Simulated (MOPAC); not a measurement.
# Frequency calculation of HfHOF3

System: HfHOF3, SMILES [OH][Hf]([F])([F])[F].
Method: PM6-D3H4, closed shell, dispersion D3H4 (MOPAC 23.2.5).

The geometry was optimised with PM6-D3H4.

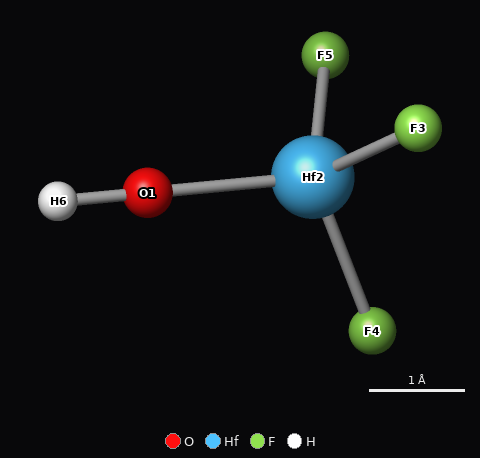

The input geometry (ball-and-stick view, seen at a tilt; atoms are numbered from 1 in the order of the input). Sticks mark near contacts.

The input (input.mop)
```
PM6-D3H4 THERMO(298,398,100) FORCE AUX(PRECISION=9) THREADS=1
frequencies of F3HHfO

O -0.957767 1 0.558505 1 0.801987 1
Hf 0.322577 1 -0.196064 1 -0.278808 1
F 1.498037 1 -1.238550 1 0.721202 1
F -0.462865 1 -1.282900 1 -1.571258 1
F 1.310445 1 1.121172 1 -1.149182 1
H -1.653473 1 0.968498 1 1.389308 1
```

Launched with:
```bash
mopac input.mop
```

Log
```
MOPAC v23.2.5
PM6-D3H4 CALCULATION RESULTS

 *  PM6-D3H4   - CORRECT DISPERSION AND HYDROGEN BOND TERMS USING THE D3H4 METHOD
 *  FORCE      - FORCE CALCULATION SPECIFIED
 *  THREADS=1  - MULTI-THREADING NOT USED
 *  AUX        - OUTPUT AUXILIARY INFORMATION
 *  THERMO     - THERMODYNAMIC QUANTITIES TO BE CALCULATED
PM6-D3H4 THERMO(298,398,100) FORCE AUX(PRECISION=9) THREADS=1
 frequencies of F3HHfO

   ATOM   CHEMICAL          X               Y               Z
  NUMBER   SYMBOL      (ANGSTROMS)     (ANGSTROMS)     (ANGSTROMS)

     1       O         -0.95776700  *   0.55850500  *   0.80198700  *
     2      Hf          0.32257700  *  -0.19606400  *  -0.27880800  *
     3       F          1.49803700  *  -1.23855000  *   0.72120200  *
     4       F         -0.46286500  *  -1.28290000  *  -1.57125800  *
     5       F          1.31044500  *   1.12117200  *  -1.14918200  *
     6       H         -1.65347300  *   0.96849800  *   1.38930800  *

          CARTESIAN COORDINATES

    NO.       ATOM           X           Y           Z

     1         O         -0.9578      0.5585      0.8020
     2        Hf          0.3226     -0.1961     -0.2788
     3         F          1.4980     -1.2386      0.7212
     4         F         -0.4629     -1.2829     -1.5713
     5         F          1.3104      1.1212     -1.1492
     6         H         -1.6535      0.9685      1.3893

           Empirical Formula: H O Hf F3  =     6 atoms

      MOLECULAR POINT GROUP   :   C3v

      RHF CALCULATION, NO. OF DOUBLY OCCUPIED LEVELS = 16

          HEAT OF FORMATION =    -381.674789 KCALS/MOLE

          CARTESIAN COORDINATE DERIVATIVES

   NUMBER  ATOM         X            Y            Z

     1       O     -0.000979     0.000928     0.000386
     2      Hf      0.003679     0.001838    -0.000825
     3       F     -0.006259    -0.006710    -0.002515
     4       F      0.000881    -0.001642     0.000250
     5       F      0.003797     0.002310     0.001566
     6       H     -0.001119     0.003276     0.001139

 DIPOLE           X         Y         Z       TOTAL
 POINT-CHG.    -3.917     0.000    -0.000     3.917
 HYBRID         0.647    -0.000     0.000     0.647
 SUM           -3.270    -0.000     0.000     3.270

          GRADIENT NORM =   0.01221

          MOLECULAR WEIGHT =  252.49

          ROTATIONAL CONSTANTS IN CM(-1)

          A =    0.09748398   B =    0.09730559   C =    0.09730116

           PRINCIPAL MOMENTS OF INERTIA IN UNITS OF 10**(-40)*GRAM-CM**2

          A =      287.1523   B =      287.6788   C =      287.6919

          ORIENTATION OF MOLECULE IN FORCE CALCULATION

    NO.       ATOM         X         Y         Z

     1          O      -1.8586   -0.0000    0.0000
     2         Hf      -0.0210   -0.0000    0.0000
     3          F       0.6379    1.7419    0.0000
     4          F       0.6382   -0.8709    1.5085
     5          F       0.6383   -0.8708   -1.5085
     6          H      -2.8571    0.0000    0.0000

    FIRST DERIVATIVES WILL BE USED IN THE CALCULATION OF SECOND DERIVATIVES

          ESTIMATED TIME TO COMPLETE CALCULATION =        0.28 SECONDS

    FOR POINT-GROUP C3v  THERE ARE   6 UNIQUE SYMMETRY FUNCTIONS.

 STEP:   1 TIME =     0.00 SECS, INTEGRAL =      0.00 TIME LEFT: 172799.99
 STEP:   2 TIME =     0.00 SECS, INTEGRAL =      0.01 TIME LEFT: 172799.98
 STEP:   3 TIME =     0.00 SECS, INTEGRAL =      0.01 TIME LEFT: 172799.98
 STEP:   4 TIME =     0.00 SECS, INTEGRAL =      0.02 TIME LEFT: 172799.98
 STEP:   5 TIME =     0.00 SECS, INTEGRAL =      0.02 TIME LEFT: 172799.97
 STEP:   6 TIME =     0.01 SECS, INTEGRAL =      0.03 TIME LEFT: 172799.96
 STEP:   7 TIME =     0.01 SECS, INTEGRAL =      0.04 TIME LEFT: 172799.96
 STEP:   8 TIME =     0.01 SECS, INTEGRAL =      0.04 TIME LEFT: 172799.95
 STEP:   9 TIME =     0.00 SECS, INTEGRAL =      0.05 TIME LEFT: 172799.95
 STEP:  10                       INTEGRAL =      0.05 TIME LEFT: 172799.95
 STEP:  11                       INTEGRAL =      0.05 TIME LEFT: 172799.95
 STEP:  12                       INTEGRAL =      0.05 TIME LEFT: 172799.95
 STEP:  13                       INTEGRAL =      0.05 TIME LEFT: 172799.95
 STEP:  14                       INTEGRAL =      0.05 TIME LEFT: 172799.95
 STEP:  15                       INTEGRAL =      0.05 TIME LEFT: 172799.95
 STEP:  16 TIME =     0.00 SECS, INTEGRAL =      0.05 TIME LEFT: 172799.94
 STEP:  17 TIME =     0.00 SECS, INTEGRAL =      0.05 TIME LEFT: 172799.94
 STEP:  18 TIME =     0.01 SECS, INTEGRAL =      0.06 TIME LEFT: 172799.93

(To convert to Hartree/Bohr^2, multiply by (10^(-21) x N x a0^2)/(4.184 x 627.51) =  0.0642)

           FORCE MATRIX IN MILLIDYNES/ANGSTROM

                  O  1      Hf  2       F  3       F  4       F  5       H  6
 ------------------------------------------------------------------------------
     O    1   6.451594
    Hf    2   3.838898  11.847782
     F    3   0.265292   4.529709   4.726404
     F    4   0.265153   4.529585   0.232428   4.726404
     F    5   0.265098   4.529497   0.232383   0.232428   4.726404
     H    6   2.566561   1.224107   0.048087   0.047974   0.047333   3.714845

          HEAT OF FORMATION =    -381.674789 KCALS/MOLE

          ZERO POINT ENERGY      10.687 KCAL/MOL

           NORMAL COORDINATE ANALYSIS (Total motion = 1 Angstrom)

   Root No.       1         2         3         4         5         6         7         8

                 1 E       1 E       1 A1      2 E       2 E       3 E       3 E       4 E

                 144.6     144.6     155.3     175.1     175.1     678.2     678.2     686.7

           1    0.0003    0.0003   -0.0858    0.0003    0.0004   -0.0000   -0.0000   -0.0002
           2    0.0477    0.1865    0.0000    0.0319    0.2120   -0.0069   -0.0172   -0.0761
           3    0.1861   -0.0478    0.0000    0.2122   -0.0318   -0.0159    0.0073   -0.0120
           4   -0.0001   -0.0001   -0.0649   -0.0000   -0.0000   -0.0001   -0.0001    0.0000
           5   -0.0122   -0.0477    0.0001   -0.0007   -0.0046   -0.0207   -0.0516    0.0046
           6   -0.0477    0.0122    0.0001   -0.0046    0.0007   -0.0490    0.0218    0.0007
           7   -0.0146   -0.0573    0.2284   -0.0267   -0.1774    0.0487    0.1210   -0.0114
           8   -0.0077   -0.0285   -0.1154    0.0097    0.0631    0.1300    0.3233   -0.0140
           9    0.2127   -0.0549   -0.0002   -0.1616    0.0247    0.0014   -0.0001   -0.0005
          10   -0.0420    0.0417    0.2288   -0.1404    0.1116    0.0750   -0.1043    0.0041
          11    0.1437    0.1252    0.0571   -0.1131   -0.0909   -0.0996    0.1417   -0.0049
          12    0.0590    0.0965   -0.0998   -0.0083   -0.0984    0.1742   -0.2422    0.0031
          13    0.0570    0.0161    0.2291    0.1669    0.0655   -0.1229   -0.0160    0.0072
          14   -0.0653    0.1794    0.0571    0.0809   -0.1208    0.1650    0.0230   -0.0064
          15    0.0046   -0.1123    0.0994    0.0211    0.0961    0.2870    0.0364   -0.0066
          16    0.0004    0.0005   -0.0812    0.0003    0.0005    0.0004    0.0003    0.0019
          17    0.0739    0.2888   -0.0000    0.0371    0.2464    0.0866    0.2164    0.8707
          18    0.2882   -0.0740   -0.0000    0.2467   -0.0370    0.2059   -0.0912    0.1370

   Root No.       9        10        11        12

                 4 E       2 A1      3 A1      4 A1

                 686.7     687.7     728.5    2535.3

           1   -0.0000    0.0738    0.4658   -0.0442
           2    0.0120   -0.0005   -0.0005    0.0001
           3   -0.0762   -0.0002   -0.0003    0.0001
           4    0.0000   -0.0403   -0.0402   -0.0015
           5   -0.0007    0.0001    0.0001    0.0000
           6    0.0046    0.0000    0.0000    0.0000
           7    0.0018    0.1050   -0.0106    0.0003
           8    0.0022    0.2637   -0.0524    0.0005
           9   -0.0028   -0.0000   -0.0001   -0.0000
          10   -0.0108    0.1048   -0.0108    0.0002
          11    0.0058   -0.1320    0.0260   -0.0002
          12   -0.0120    0.2284   -0.0453    0.0004
          13    0.0090    0.1046   -0.0110    0.0002
          14   -0.0040   -0.1320    0.0260   -0.0002
          15   -0.0105   -0.2285    0.0452   -0.0004
          16    0.0005    0.0344    0.3339    0.9527
          17   -0.1372   -0.0006   -0.0001   -0.0018
          18    0.8720   -0.0001   -0.0000   -0.0009

           MASS-WEIGHTED COORDINATE ANALYSIS (NORMAL COORDINATES)

   Root No.       1         2         3         4         5         6         7         8

                 1 E       1 E       1 A1      2 E       2 E       3 E       3 E       4 E

                 144.6     144.6     155.3     175.1     175.1     678.2     678.2     686.7

           1    0.0007    0.0008   -0.1598    0.0007    0.0010   -0.0001   -0.0001   -0.0007
           2    0.1182    0.4614    0.0001    0.0792    0.5261   -0.0135   -0.0319   -0.3224
           3    0.4606   -0.1183    0.0000    0.5268   -0.0790   -0.0311    0.0136   -0.0513
           4   -0.0006   -0.0007   -0.4037   -0.0001   -0.0001   -0.0006   -0.0005    0.0001
           5   -0.1010   -0.3944    0.0008   -0.0056   -0.0379   -0.1353   -0.3206    0.0650
           6   -0.3944    0.1010    0.0004   -0.0379    0.0057   -0.3205    0.1353    0.0103
           7   -0.0393   -0.1543    0.4636   -0.0724   -0.4796    0.1039    0.2452   -0.0528
           8   -0.0208   -0.0767   -0.2342    0.0263    0.1705    0.2777    0.6550   -0.0645
           9    0.5736   -0.1479   -0.0004   -0.4373    0.0667    0.0030   -0.0002   -0.0021
          10   -0.1133    0.1123    0.4644   -0.3797    0.3018    0.1602   -0.2114    0.0191
          11    0.3875    0.3373    0.1158   -0.3059   -0.2459   -0.2128    0.2870   -0.0225
          12    0.1590    0.2602   -0.2025   -0.0225   -0.2661    0.3719   -0.4907    0.0142
          13    0.1536    0.0434    0.4649    0.4516    0.1771   -0.2624   -0.0323    0.0335
          14   -0.1759    0.4836    0.1158    0.2189   -0.3266    0.3523    0.0466   -0.0295
          15    0.0125   -0.3028    0.2017    0.0571    0.2598    0.6128    0.0737   -0.0305
          16    0.0003    0.0003   -0.0380    0.0002    0.0003    0.0002    0.0002    0.0020
          17    0.0459    0.1793   -0.0000    0.0231    0.1535    0.0426    0.1010    0.9255
          18    0.1790   -0.0460   -0.0000    0.1537   -0.0231    0.1013   -0.0426    0.1470

   Root No.       9        10        11        12

                 4 E       2 A1      3 A1      4 A1

                 686.7     687.7     728.5    2535.3

           1   -0.0002    0.1323    0.9276   -0.1819
           2    0.0513   -0.0009   -0.0011    0.0005
           3   -0.3224   -0.0004   -0.0005    0.0002
           4    0.0001   -0.2413   -0.2673   -0.0204
           5   -0.0103    0.0004    0.0006    0.0000
           6    0.0650    0.0002    0.0003    0.0000
           7    0.0083    0.2053   -0.0229    0.0012
           8    0.0101    0.5156   -0.1136    0.0021
           9   -0.0130   -0.0001   -0.0001   -0.0000
          10   -0.0498    0.2048   -0.0235    0.0010
          11    0.0266   -0.2581    0.0565   -0.0011
          12   -0.0552    0.4466   -0.0983    0.0018
          13    0.0414    0.2045   -0.0240    0.0009
          14   -0.0182   -0.2581    0.0564   -0.0011
          15   -0.0483   -0.4468    0.0981   -0.0019
          16    0.0006    0.0155    0.1669    0.9831
          17   -0.1470   -0.0003   -0.0000   -0.0019
          18    0.9255   -0.0001   -0.0000   -0.0009

          DESCRIPTION OF VIBRATIONS

 VIBRATION          2    1E          ATOM PAIR     ENERGY CONTRIBUTION    RADIAL
 FREQUENCY           144.57         O 1 -- Hf2         +43.2% (116.4%)      0.0%
 TRANSITION DIPOLE   0.0684         Hf2 -- F 5         +25.2% ( 88.9%)      0.5%
 TRAVEL (Ang.)       0.2338         Hf2 -- F 4         +17.1% ( 73.1%)      5.2%
 REDUCED MASS        8.5327         Hf2 -- F 3          +8.3% ( 51.1%)     31.6%
 EFFECTIVE MASS     77.7077
 FORCE CONSTANT      0.1051

 VIBRATION          3    1A1         ATOM PAIR     ENERGY CONTRIBUTION    RADIAL
 FREQUENCY           155.33         Hf2 -- F 5         +22.6% ( 88.0%)      1.0%
 TRANSITION DIPOLE   0.6183         Hf2 -- F 4         +22.6% ( 88.0%)      1.0%
 TRAVEL (Ang.)       0.2208         Hf2 -- F 3         +22.6% ( 88.0%)      0.9%
 REDUCED MASS        8.9077         O 1 -- Hf2         +16.2% ( 74.6%)    100.0%
 EFFECTIVE MASS     82.6125         O 1 -- H 6         +16.1% ( 74.4%)    100.0%
 FORCE CONSTANT      0.1266

 VIBRATION          5    2E          ATOM PAIR     ENERGY CONTRIBUTION    RADIAL
 FREQUENCY           175.10         O 1 -- Hf2         +55.3% ( 77.9%)      0.0%
 TRANSITION DIPOLE   0.1656         O 1 -- H 6         +14.6% ( 40.0%)      0.0%
 TRAVEL (Ang.)       0.2977         Hf2 -- F 3         +12.6% ( 37.1%)      0.2%
 REDUCED MASS        4.3440         Hf2 -- F 4          +9.4% ( 32.2%)      0.1%
 EFFECTIVE MASS     20.7107
 FORCE CONSTANT      0.0785

 VIBRATION          7    3E          ATOM PAIR     ENERGY CONTRIBUTION    RADIAL
 FREQUENCY           678.23         Hf2 -- F 3         +53.9% ( 76.4%)     96.9%
 TRANSITION DIPOLE   2.7335         Hf2 -- F 4         +40.9% ( 66.6%)     93.1%
 TRAVEL (Ang.)       0.1011         Hf2 -- F 5          +2.4% ( 16.2%)     12.7%
 REDUCED MASS        9.7352         O 1 -- Hf2          +1.5% ( 12.6%)      0.0%
 EFFECTIVE MASS     29.6242
 FORCE CONSTANT      2.6385

 VIBRATION          9    4E          ATOM PAIR     ENERGY CONTRIBUTION    RADIAL
 FREQUENCY           686.65         O 1 -- H 6         +97.0% ( 99.1%)      0.0%
 TRANSITION DIPOLE   1.1932         O 1 -- Hf2          +1.6% ( 12.6%)      0.0%
 TRAVEL (Ang.)       0.3193         Hf2 -- F 4          +0.8% (  8.9%)     95.6%
 REDUCED MASS        0.9634         Hf2 -- F 5          +0.6% (  7.6%)     83.0%
 EFFECTIVE MASS      2.3372
 FORCE CONSTANT      0.2676

 VIBRATION         10    2A1         ATOM PAIR     ENERGY CONTRIBUTION    RADIAL
 FREQUENCY           687.73         Hf2 -- F 3         +31.0% ( 55.7%)     88.1%
 TRANSITION DIPOLE   2.4544         Hf2 -- F 5         +31.0% ( 55.7%)     88.2%
 TRAVEL (Ang.)       0.1277         Hf2 -- F 4         +31.0% ( 55.7%)     88.2%
 REDUCED MASS        6.0171         O 1 -- Hf2          +5.0% ( 22.4%)    100.0%
 EFFECTIVE MASS     24.1358
 FORCE CONSTANT      1.6768

 VIBRATION         11    3A1         ATOM PAIR     ENERGY CONTRIBUTION    RADIAL
 FREQUENCY           728.48         O 1 -- Hf2         +59.0% (110.6%)    100.0%
 TRANSITION DIPOLE   3.0389         O 1 -- H 6         +38.8% ( 89.7%)    100.0%
 TRAVEL (Ang.)       0.0851         Hf2 -- F 3          +0.7% ( 12.2%)      0.6%
 REDUCED MASS       12.7688         Hf2 -- F 4          +0.7% ( 12.2%)      0.5%
 EFFECTIVE MASS     23.8043
 FORCE CONSTANT      3.9924

 VIBRATION         12    4A1         ATOM PAIR     ENERGY CONTRIBUTION    RADIAL
 FREQUENCY          2535.26         O 1 -- H 6         +99.7% (100.0%)    100.0%
 TRANSITION DIPOLE   2.0121         O 1 -- Hf2          +0.3% (  5.8%)    100.0%
 TRAVEL (Ang.)       0.1665
 REDUCED MASS        0.9590
 EFFECTIVE MASS      1.2445
 FORCE CONSTANT      3.6317

      SYMMETRY NUMBER FOR POINT-GROUP C3v =  3

          SYSTEM IS A GROUND STATE

 frequencies of F3HHfO

          MOLECULE IS NOT LINEAR

          THERE ARE 12 GENUINE VIBRATIONS IN THIS SYSTEM
          THIS THERMODYNAMICS CALCULATION IS LIMITED TO
          MOLECULES WHICH HAVE NO INTERNAL ROTATIONS

                    CALCULATED THERMODYNAMIC PROPERTIES
                                          *
   TEMP. (K)   PARTITION FUNCTION   H.O.F.    ENTHALPY  HEAT CAPACITY ENTROPY
                                   KCAL/MOL   CAL/MOLE    CAL/K/MOL  CAL/K/MOL

 298.00  VIB.     0.2868D+02                  2407.7949    14.5384    14.7493
         ROT.     0.5797D+05                   888.2803     2.9808    24.7758
         INT.     0.1663D+07                  3296.0752    17.5192    39.5251
         TRA.     0.3879D+28                  1480.4672     4.9680    42.4766
         TOT.                     -381.675    4776.5424    22.4872    82.0018

 298.00  VIB.     0.2868D+02                  2407.7949    14.5384    14.7493
         ROT.     0.5797D+05                   888.2803     2.9808    24.7758
         INT.     0.1663D+07                  3296.0752    17.5192    39.5251
         TRA.     0.3879D+28                  1480.4672     4.9680    42.4766
         TOT.                     -381.675    4776.5424    22.4872    82.0018

 398.00  VIB.     0.1070D+03                  3991.4866    16.9486    19.3151
         ROT.     0.8947D+05                  1186.3609     2.9808    25.6383
         INT.     0.9575D+07                  5177.8476    19.9294    44.9534
         TRA.     0.5987D+28                  1977.2682     4.9680    43.9142
         TOT.                     -379.296    7155.1158    24.8974    88.8676

   *: NOTE: HEATS OF FORMATION ARE RELATIVE TO THE
            ELEMENTS IN THEIR STANDARD STATE AT 298K
              (=  Standard Enthalpy of Formation).

            Hvib:  Zero-point energy is not included.
                   frequencies of less than zero cm-1 are not included.
            Hrot = (3/2)RT
            Htra = (3/2)RT + pV = (5/2)RT

            Heat capacity is Cp, not Cv

           FORCE CONSTANT IN CARTESIAN COORDINATES (Millidynes/A)

    ATOM   CHEMICAL       X               Y               Z
   NUMBER   SYMBOL  FORCE CONSTANT  FORCE CONSTANT  FORCE CONSTANT

      1       O        6.393181        0.604895        0.604877
      2      Hf        7.579672        6.440116        6.440112
      3       F        0.755125        4.139276        0.147503
      4       F        0.748547        1.155890        3.137468
      5       F        0.743681        1.144008        3.154215
      6       H        3.697809        0.250022        0.250012

 *                    *
 * JOB ENDED NORMALLY *
 *                    *

 TOTAL JOB TIME:             0.10 SECONDS

 == MOPAC DONE ==
```

Results in brief

- outcome: converged
- heat of formation: −381.67 kcal/mol
- basis functions: 26
- zero-point energy: 0.017031 hartree
- wavenumbers, lowest and highest: 145 and 2535 cm⁻¹
- hardware: 1 thread of Intel Xeon @ 2.90GHz (Ice Lake), 64 GiB of memory available, shared host
- peak memory: 0.071 GiB

MOPAC's energies along a path are heats of formation.
